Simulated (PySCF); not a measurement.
Input

```
{"job": {"kind": "nmr", "xc": "PBE0", "basis": "pcSseg-1", "pop": false}, "charge": 0, "multiplicity": 1}
N     -2.927600     0.549900    -0.259100
Si    -1.360600     1.163300    -0.644800
C     -0.120100    -0.276400    -0.569200
C      0.100200    -0.904800     0.839100
C      1.483400    -0.141900     0.921800
C      1.325500     0.172700    -0.545700
H     -2.886000     0.128100     0.598400
H     -3.636200     1.204000    -0.155500
H     -0.968400     2.312200     0.185300
H     -1.541100     1.475000    -2.076200
H     -0.308400    -1.086400    -1.298100
H      0.345900    -1.947400     0.630400
H     -0.708900    -0.688900     1.560000
H      1.434700     0.564000     1.705300
H      2.294600    -0.795000     1.199700
H      1.558400     1.233500    -0.767300
H      1.774300    -0.416400    -1.263200
```

Command:

```sh
OMP_NUM_THREADS=1 python probes_run.py task.json out
```

Geometry: GFN2-xTB, MD frame at 250 fs, 300 K.

Theory: PBE0/pcSseg-1, SCF density, gas phase, non-relativistic (PySCF 2.14.0).

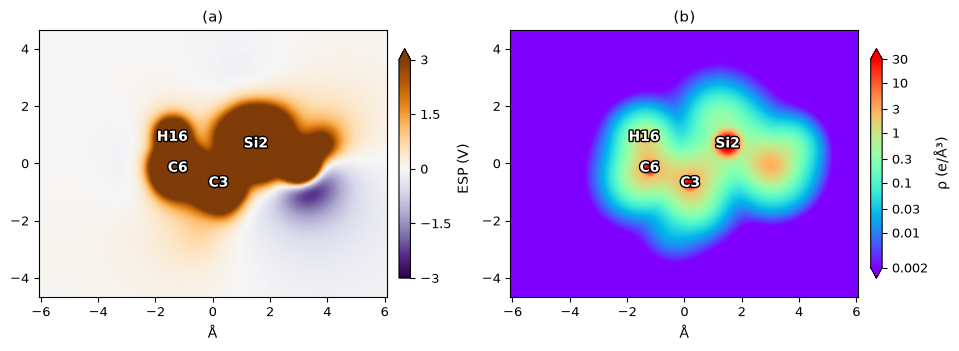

C$_{4}$H$_{11}$NSi (SMILES N[SiH2]C1CCC1). (a) electrostatic potential; (b) electron density on the plane of atoms Si2, C3 and C6.

What do the fields say about this system?

Answer. The plane passes through Si, C and H nuclei. C–C (1.51 Å): ρ is about 1.7 e/Å³ halfway. C–Si (1.90 Å): ρ at the midpoint is about 0.93 e/Å³. Outside the dense part of the molecule the potential is most negative (−2.3 V) near N1, which lies off the plane.

Run time: the PBE0/pcSseg-1 NMR shielding run behind this (17 atoms in its input) took 19 s (wall time) on one thread of Arm Neoverse V2, with a peak memory of 0.75 GiB. The host was shared, so the time is rough.
